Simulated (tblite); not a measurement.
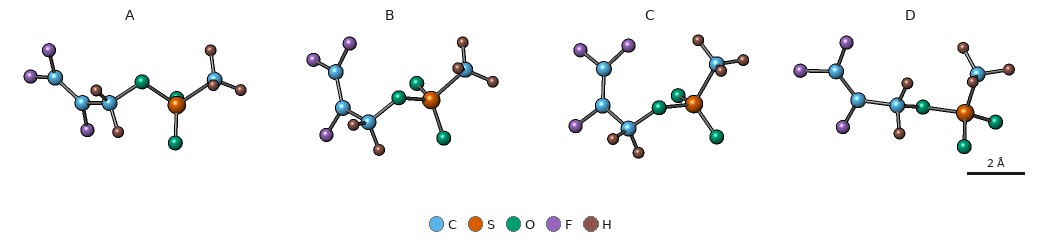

4 geometries from one relaxation of C$_{4}$H$_{5}$F$_{3}$O$_{3}$S, in shuffled order. A ball-and-stick model, seen at a tilt.

The calculation used GFN2-xTB geometry optimisation, gas phase (tblite). 

Put them in the order of the run, from the start to the converged end.

D, A, B, C. They are steps 0, 154, 219, 262, at +34.1 kcal/mol, +2.08 kcal/mol, +1.01 kcal/mol relative to the last. The energy falls by 34.1 kcal/mol in 262 geometry steps. An H atom moves most after the best rigid fit: 2.42 Å. By element the largest moves are H 2.42 Å, O 2.25 Å, F 1.76 Å, C 1.10 Å, S 0.55 Å. Near-neighbour distances that change, for instance: O–S 1.520 → 1.426 Å, C–H 1.132 → 1.082 Å, O–S 1.695 → 1.645 Å, C–F 1.369 → 1.322 Å. Bond angles that change, for instance: C–S–O 112.4° → 97.7°, O–S–O 105.5° → 117.6°, S–O–C 103.4° → 113.7°. Groups turn about O–S by about 135°, C–C by about 110°, C–O by about 100°. Cost: 1.7 s on 1 thread of Intel(R) Xeon(R) 6975P-C (shared host).
